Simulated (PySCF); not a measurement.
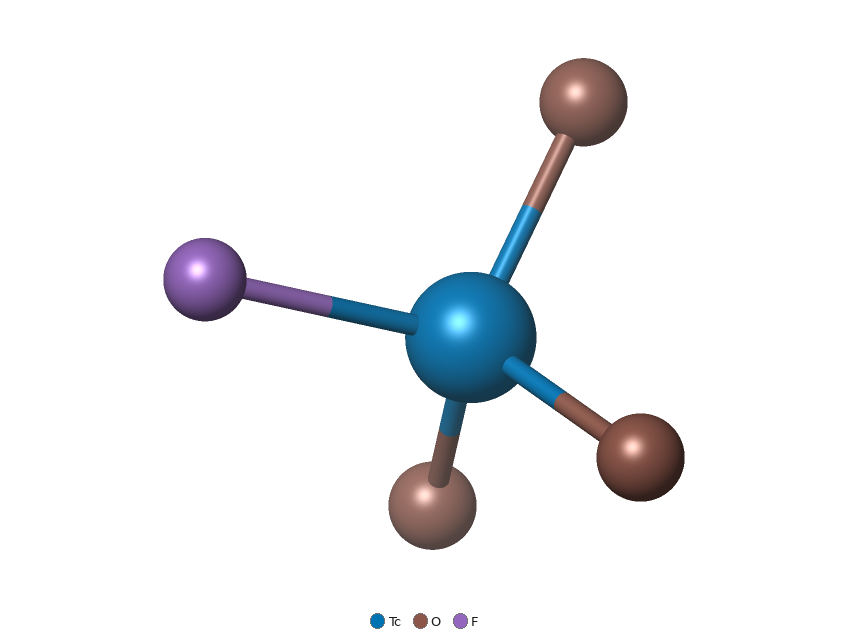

A molecule with one transition-metal atom. Charge 0, singlet. The computed structure is the end point of a PBE0/def2-SVP with core potentials optimisation.

Question: What is the coordination number of the metal, and which atoms bind to it?

Answer: Tc binds 4 atoms: 3 O at 1.66 Å, 1 F at 1.82 Å. The arrangement is tetrahedral.

Question: What are the formal oxidation state of the metal and its number of d electrons?

Answer: Tc(VII), d⁰, counting the ligands as closed-shell ions or neutral donors.

The search tried a few shapes and spins; others may lie lower.

Cost: the calculation behind this (5 atoms in its input) took 17 s (wall time) on 4 threads (processor not recorded).
